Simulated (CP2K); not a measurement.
**C7H9N (p-toluidine) at AM1**

What is the energy difference between two shapes of C7H9N (p-toluidine) at AM1? 

Program for the calculation: CP2K 2026.2.

2 further runs of the same task are left out: 2 set aside as unsound or not needed.

## 1. The molecule

The species is C7H9N (17 atoms), meant as a singlet with charge 0. SMILES: `Cc1ccc(N)cc1`. The shape is that of a GFN2-xTB optimisation. This is one conformer, not always the lowest.

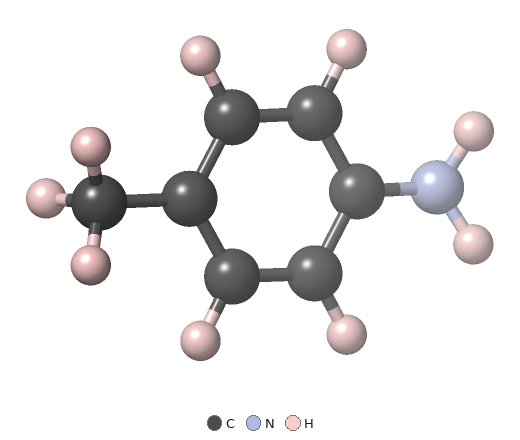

The structure, seen from a chosen angle (carbon dark grey, nitrogen light blue, hydrogen pink).

## 2. Energy and forces at AM1

Contents of qs.inp:

```
&GLOBAL
  PROJECT_NAME qs
  RUN_TYPE ENERGY_FORCE
  PRINT_LEVEL MEDIUM
&END GLOBAL

&FORCE_EVAL
  METHOD QUICKSTEP
  &DFT
    &QS
      METHOD AM1
      EPS_DEFAULT 1.0E-10
      &SE
        &COULOMB
          CUTOFF [angstrom] 50
          RC_RANGE [angstrom] 0
        &END COULOMB
        &EXCHANGE
          CUTOFF [angstrom] 50
          RC_RANGE [angstrom] 0
        &END EXCHANGE
      &END SE
    &END QS
    &POISSON
      PERIODIC NONE
      POISSON_SOLVER ANALYTIC
    &END POISSON
    &SCF
      SCF_GUESS ATOMIC
      EPS_SCF 1.0E-06
      MAX_SCF 40
      &OT
        MINIMIZER DIIS
        PRECONDITIONER FULL_ALL
      &END OT
      &OUTER_SCF
        EPS_SCF 1.0E-06
        MAX_SCF 10
      &END OUTER_SCF
    &END SCF
    &PRINT
      &MOMENTS
        PERIODIC F
        REFERENCE COM
        MAX_MOMENT 1
      &END MOMENTS
      &MO_CUBES
        NLUMO 1
        NHOMO -1
        WRITE_CUBE F
      &END MO_CUBES
      &HIRSHFELD OFF
      &END HIRSHFELD
    &END PRINT
  &END DFT
  &SUBSYS
    &CELL
      ABC 14.5 16.2 14
      PERIODIC NONE
    &END CELL
    &COORD
      UNIT bohr
      C      2.7316747    -4.2749573     0.5367389
      C      1.2181553    -1.8968126     0.2417338
      C      1.4835673    -0.3831609    -1.8864758
      C      0.0657625     1.7857912    -2.1883406
      C     -1.6808358     2.5088193    -0.3537000
      N     -3.2105880     4.5992910    -0.7125590
      C     -1.9468336     0.9986447     1.7883423
      C     -0.5192967    -1.1667547     2.0690044
      H      3.0586540    -4.6944387     2.5225765
      H      4.5458874    -4.1122897    -0.4162878
      H      1.7191783    -5.8688468    -0.2913769
      H      2.8298838    -0.9066528    -3.3311336
      H      0.3016003     2.9418878    -3.8563830
      H     -2.5780589     5.8890480    -1.9619137
      H     -3.9761160     5.3511753     0.8606758
      H     -3.2872164     1.5383693     3.2327734
      H     -0.7554369    -2.3091130     3.7463065
    &END COORD
    &TOPOLOGY
      &CENTER_COORDINATES
      &END CENTER_COORDINATES
    &END TOPOLOGY
  &END SUBSYS
  &PRINT
    &FORCES ON
    &END FORCES
  &END PRINT
&END FORCE_EVAL
```

Run with:

```
$ OMP_NUM_THREADS=1 cp2k.psmp -i qs.inp > qs.out 2>&1
```

The program printed:

```text
CP2K| version string:                                       CP2K version 2026.2
[...]
 GLOBAL| Method name                                                        CP2K
[...]
 GLOBAL| Run type                                                   ENERGY_FORCE
[...]
                             - Atoms:                                         17
[...]
                             - Spherical basis functions:                     41
[...]
 Number of electrons:                                                         42
[...]
     1 OT DIIS     0.15E+00    0.0     0.33522910       -33.7855709507 -3.38E+01
[...]
    10 OT DIIS     0.15E+00    0.0     0.00000069       -45.0944621093 -3.44E-10
  *** SCF run converged in    10 steps ***
  Core-core repulsion energy [eV]:                           4258.16658548285250
  Core Hamiltonian energy [eV]:                             -1901.63951591419368
  Two-electron integral energy [eV]:                        -7167.21957565880984
  Electronic energy [eV]:                                   -5485.24930374359883
  Total energy [eV]:                                        -1227.08271826074633
  Atomic reference energy [eV]:                              1227.79393311583362
  Heat of formation [kcal/mol]:                                16.40100548394869
[...]
 SE_DIPOLE| Moment [Debye]         -0.40760870      -1.28658443      -0.45028034
 SE_DIPOLE| Derivative [a.u.]       0.00000000       0.00000000       0.00000000
 *** WARNING in qs_scf_post_se.F:140 :: Printing of MO cube files not ***
 *** implemented for Semi-Empirical method.                           ***
 ENERGY| Total FORCE_EVAL ( QS ) energy [hartree]            -45.094462109382619
 FORCES| Atomic forces [hartree/bohr]
 FORCES|   Atom     x               y               z               |f|
 FORCES|      1 -1.74347313E-02  2.56870267E-02 -3.70413862E-03   3.12652177E-02
 FORCES|      2  1.14461382E-02 -1.93170201E-02  1.94042977E-03   2.25372273E-02
 FORCES|      3  3.15049317E-03 -2.42801232E-03 -2.10443365E-03   4.49994356E-03
 FORCES|      4  9.82758758E-03 -2.36382131E-03 -1.02797246E-02   1.44167218E-02
 FORCES|      5 -7.50435341E-03  1.31138826E-02 -1.14107501E-03   1.51522701E-02
 FORCES|      6 -1.38799457E-02  2.54084402E-02 -1.94991761E-03   2.90179928E-02
 FORCES|      7 -1.72461486E-03 -6.93470459E-03  1.25387146E-02   1.44320403E-02
 FORCES|      8  6.09309493E-04 -3.36502902E-03  2.91251757E-03   4.49193020E-03
 FORCES|      9  3.24654581E-03 -2.91471348E-03  2.11275283E-02   2.15733184E-02
 FORCES|     10  1.89545786E-02  3.21770993E-03 -9.85946513E-03   2.16064518E-02
 FORCES|     11 -1.14940470E-02 -1.45949299E-02 -8.70620293E-03   2.05164097E-02
 FORCES|     12  9.82482161E-03 -3.87635544E-03 -1.08270512E-02   1.51254186E-02
 FORCES|     13  3.45111293E-03  6.69326589E-03 -1.32704016E-02   1.52582289E-02
[...]
```

Run time: 1.2 s. Hardware: 1 thread of Intel Xeon 6975P-C (Granite Rapids), shared host; peak memory 0.19 GiB.

## 3. The distorted shape

Contents of gas.inp:

```
&FORCE_EVAL
   METHOD QS
   &DFT
      CHARGE 0
      MULTIPLICITY 1
      &QS
         METHOD AM1
         EPS_DEFAULT 1.0E-10
         &SE
            &COULOMB
               CUTOFF [angstrom] 50
               RC_RANGE [angstrom] 0
            &END
            &EXCHANGE
               CUTOFF [angstrom] 50
               RC_RANGE [angstrom] 0
            &END
         &END
      &END
      &POISSON
         PERIODIC NONE
         POISSON_SOLVER ANALYTIC
      &END
      # self-consistent field
      &SCF
         SCF_GUESS ATOMIC
         EPS_SCF 1.0E-06
         MAX_SCF 40
         &OT ON
            MINIMIZER DIIS
            PRECONDITIONER FULL_ALL
         &END
         &OUTER_SCF
            EPS_SCF 1.0E-06
            MAX_SCF 10
         &END
      &END
      &PRINT
         &MOMENTS
            PERIODIC F
            REFERENCE COM
            MAX_MOMENT 1
         &END
         &MO_CUBES
            NLUMO 1
            NHOMO -1
            WRITE_CUBE F
         &END
         &HIRSHFELD OFF
         &END
      &END
   &END
   # atoms, cell and kinds
   &SUBSYS
      # box in angstrom
      &CELL
         ABC [angstrom] 14.4 16.2 14.1
         PERIODIC NONE
      &END
      &COORD
         UNIT bohr
         C      2.7610014    -4.5617214     0.7841154
         C      1.2312133    -1.7722626     0.3012016
         C      1.5097287    -0.3271399    -1.8996056
         C      0.0388320     1.5900836    -1.8479443
         C     -1.4435467     2.6318046    -0.3422842
         N     -3.0945021     4.7148364    -0.7478289
         C     -1.8412773     0.7238218     1.8081145
         C     -0.4242870    -1.3270696     1.8489836
         H      2.9676202    -4.7992789     2.3342653
         H      4.5700097    -3.8476279    -0.4111704
         H      1.5778117    -5.7391738    -0.5608273
         H      2.7205915    -0.8043997    -3.1100697
         H      0.2347437     2.7295771    -3.8788821
         H     -2.8313351     5.9593931    -1.7482045
         H     -3.7778573     5.3974339     0.7285593
         H     -3.2019538     1.5054503     3.2768758
         H     -0.7314166    -2.3760944     3.9462716
      &END
      &TOPOLOGY
         &CENTER_COORDINATES
         &END
      &END
   &END
   # extra output
   &PRINT
      &FORCES ON
      &END
   &END
&END

&GLOBAL
   PROJECT_NAME gas
   RUN_TYPE ENERGY_FORCE
   PRINT_LEVEL MEDIUM
&END
```

Run with:

```
$ OMP_NUM_THREADS=1 cp2k.psmp -i gas.inp > gas.out 2>&1
```

The program printed (excerpt; [...] marks lines left out):

```text
CP2K| version string:                                       CP2K version 2026.2
[...]
 GLOBAL| Method name                                                        CP2K
[...]
 GLOBAL| Run type                                                   ENERGY_FORCE
[...]
                             - Atoms:                                         17
[...]
                             - Spherical basis functions:                     41
[...]
 Number of electrons:                                                         42
[...]
     1 OT DIIS     0.15E+00    0.0     0.33701481       -33.4396971931 -3.34E+01
[...]
     9 OT DIIS     0.15E+00    0.0     0.00000061       -44.7821693524 -1.04E-09
  *** SCF run converged in     9 steps ***
  Core-core repulsion energy [eV]:                           4304.52244032296585
  Core Hamiltonian energy [eV]:                             -1903.41769545799684
  Two-electron integral energy [eV]:                        -7239.37909008320366
  Electronic energy [eV]:                                   -5523.10724049959845
  Total energy [eV]:                                        -1218.58480017663260
  Atomic reference energy [eV]:                              1227.79393311583362
  Heat of formation [kcal/mol]:                               212.36766746061227
[...]
 SE_DIPOLE| Moment [Debye]         -0.34708637      -1.20759083      -0.54268967
 SE_DIPOLE| Derivative [a.u.]       0.00000000       0.00000000       0.00000000
 *** WARNING in qs_scf_post_se.F:140 :: Printing of MO cube files not ***
 *** implemented for Semi-Empirical method.                           ***
 ENERGY| Total FORCE_EVAL ( QS ) energy [hartree]            -44.782169352424987
[...]
```

It took 1.2 s on 1 thread of Intel Xeon 6975P-C (Granite Rapids), shared host; peak memory 0.19 GiB.

## 4. Summary of results

Level: AM1.

```
                                                  quantity           value
                                 first shape: total energy    -45.09446 Eh
                                first shape: dipole moment          1.42 D
    first shape: heat of formation at this unrelaxed shape   16.4 kcal/mol
                     first shape: largest force on an atom      1.608 eV/Å
                             distorted shape: total energy    -44.78217 Eh
                            distorted shape: dipole moment          1.37 D
distorted shape: heat of formation at this unrelaxed shape  212.4 kcal/mol
                 distorted shape: largest force on an atom     20.604 eV/Å
                    energy change with the atoms displaced        8.498 eV
```

In words: With the atoms displaced the energy rises by 8.50 eV (820 kJ/mol). The first shape isn't relaxed at this level, so the change isn't measured from a minimum. The largest force (first shape) is 1.61 eV/Å: the shape isn't a stationary point for this species at this level.
